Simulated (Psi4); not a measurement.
**CH (SMILES [CH]) at UMP2/6-311G(d,p) (density fitting, density fitting for correlation, sweep point 6)**

Aim: the vertical ionisation energy of CH at UMP2/6-311G** (density fitting, density fitting for correlation, sweep point 6), from 2 runs. 

The calculation is run with Psi4 1.11.

## (1) The system as given

The species is CH (2 atoms), meant as a doublet with charge 0. SMILES: `[CH]`. The coordinates come from a GFN2-xTB relaxation.

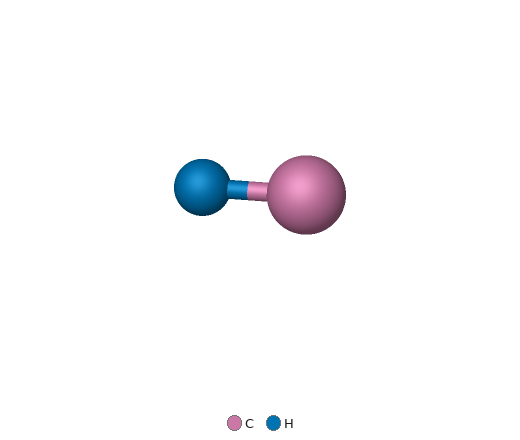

Viewed from a chosen angle; carbon pink, hydrogen blue.

## (2) The energy at UMP2/6-311G(d,p) (density fitting, density fitting for correlation, sweep point 6)

input.dat

```
memory 1.6 GB

molecule {
  0 2
  C      0.000000     0.000000     0.000000
  H      0.000000     0.000000     1.114340
  symmetry c1
}

set reference uhf
set puream true
set scf_type df
set num_frozen_docc 1
set maxiter 150

energy('mp2/6-311G**')
```

Run with:

```sh
$ psi4 -i input.dat -o output.dat -n 1
```

output.dat:

```text
[...]
  Running in c1 symmetry.
[...]
  Nuclear repulsion =    2.849276938833749
[...]
  Multiplicity = 2
[...]
  Nalpha       = 4
  Nbeta        = 3
[...]
    Number of basis functions: 24
[...]
   @DF-UHF iter   1:   -38.26541701095004   -7.98399e-01   5.03461e-03 DIIS/ADIIS
[...]
   @DF-UHF iter  11:   -38.27714910660765   -2.42295e-12   6.09863e-09 DIIS
[...]
   @S^2 Observed:                7.568445039E-01
[...]
    Orbital Energies [Eh]
    ---------------------
    Alpha Occupied:
       1A    -11.318763     2A     -0.878021     3A     -0.469630
       4A     -0.420888
    Alpha Virtual:
       5A      0.046696     6A      0.171979     7A      0.467678
       8A      0.555682     9A      0.625969    10A      0.632285
      11A      0.798737    12A      1.310702    13A      1.336588
      14A      1.540159    15A      1.540911    16A      1.765972
      17A      2.106927    18A      2.109531    19A      2.568036
      20A      2.770324    21A      2.949346    22A      2.975914
      23A      3.460480    24A     24.599098
[...]
  @DF-UHF Final Energy:   -38.27714910660765
   => Energetics <=
    Nuclear Repulsion Energy =              2.8492769388337487
    One-Electron Energy =                 -56.6558739135950589
    Two-Electron Energy =                  15.5294478681536656
    Total Energy =                        -38.2771491066076450
  UHF NO Occupations:
  HONO-2 :    2  A 1.9996551
  HONO-1 :    3  A 1.9969183
[...]
 Multipole Moments:
 ------------------------------------------------------------------------------------
     Multipole            Electronic (a.u.)      Nuclear  (a.u.)        Total (a.u.)
 ------------------------------------------------------------------------------------
 L = 1.  Multiply by 2.5417464519 to convert [e a0] to [Debye]
 Dipole X            :         -0.0000000            0.0000000           -0.0000000
 Dipole Y            :         -0.0000000            0.0000000           -0.0000000
 Dipole Z            :         -0.3119597            0.9637212            0.6517615
 Magnitude           :                                                    0.6517615
[...]
```

It took 3.3 s on 1 thread of Intel Xeon Platinum 8488C (Sapphire Rapids), shared host; peak memory 0.19 GiB.

## (3) The singlet cation, same level

job.in

```
memory 1.6 GB

molecule mol {
  1 1
  C      0.000000     0.000000     0.000000
  H      0.000000     0.000000     1.114340
  symmetry c1
}

set reference rhf
set puream true
set scf_type df
set num_frozen_docc 1

result, w = energy("mp2/6-311G**", return_wfn=True)
print_variables()
```

Run with:

```sh
$ psi4 job.in job.out -n 1
```

job.out:

```text
[...]
  Running in c1 symmetry.
[...]
  Nuclear repulsion =    2.849276938833749
[...]
  Multiplicity = 1
[...]
  Nalpha       = 3
  Nbeta        = 3
[...]
    Number of basis functions: 24
[...]
   @DF-RHF iter   1:   -37.84427484847802   -3.77257e-01   1.15252e-02 DIIS/ADIIS
[...]
   @DF-RHF iter   8:   -37.90457585245239   -9.02389e-13   4.60485e-09 DIIS
[...]
    Orbital Energies [Eh]
    ---------------------
    Doubly Occupied:
       1A    -11.837053     2A     -1.254658     3A     -0.876342
    Virtual:
       4A     -0.330763     5A     -0.330763     6A     -0.093259
       7A      0.154685     8A      0.271824     9A      0.271824
      10A      0.279554    11A      0.449688    12A      0.938767
      13A      0.938767    14A      1.155079    15A      1.155079
      16A      1.377616    17A      1.721202    18A      1.721202
      19A      2.186654    20A      2.365224    21A      2.526318
      22A      2.526318    23A      3.029941    24A     24.081748
[...]
  @DF-RHF Final Energy:   -37.90457585245239
   => Energetics <=
    Nuclear Repulsion Energy =              2.8492769388337487
    One-Electron Energy =                 -53.5715996320234638
    Two-Electron Energy =                  12.8177468407373212
    Total Energy =                        -37.9045758524523961
[...]
 Multipole Moments:
 ------------------------------------------------------------------------------------
     Multipole            Electronic (a.u.)      Nuclear  (a.u.)        Total (a.u.)
 ------------------------------------------------------------------------------------
 L = 1.  Multiply by 2.5417464519 to convert [e a0] to [Debye]
 Dipole X            :         -0.0000000            0.0000000           -0.0000000
 Dipole Y            :         -0.0000000            0.0000000           -0.0000000
 Dipole Z            :         -0.1975969            0.9637212            0.7661243
 Magnitude           :                                                    0.7661243
[...]
```

It took 2.8 s on 1 thread of Intel Xeon Platinum 8488C (Sapphire Rapids), shared host; peak memory 0.2 GiB.

## (4) Results

Level: UMP2/6-311G** (density fitting, density fitting for correlation, sweep point 6), 1 core orbital frozen.

```
                                                              quantity         value
                                              doublet CH: total energy  -38.36234 Eh
doublet CH: HOMO energy (Hartree–Fock orbitals) (highest over α and β)     -11.45 eV
 doublet CH: LUMO energy (Hartree–Fock orbitals) (lowest over α and β)       1.27 eV
                doublet CH: correlation energy (1 core orbital frozen)     -85.2 mEh
                         doublet CH: ⟨S²⟩ of the reference determinant         0.757
                                          singlet cation: total energy  -37.97773 Eh
                   singlet cation: HOMO energy (Hartree–Fock orbitals)     -23.85 eV
                   singlet cation: LUMO energy (Hartree–Fock orbitals)      -9.00 eV
                 singlet cation: HOMO–LUMO gap (Hartree–Fock orbitals)      14.85 eV
            singlet cation: correlation energy (1 core orbital frozen)     -73.2 mEh
                    vertical ionisation energy (to the singlet cation)     10.466 eV
```

Removing an electron at fixed nuclei costs 10.47 eV (241 kcal/mol). Only the singlet of the ionised species was computed; a triplet could lie lower.
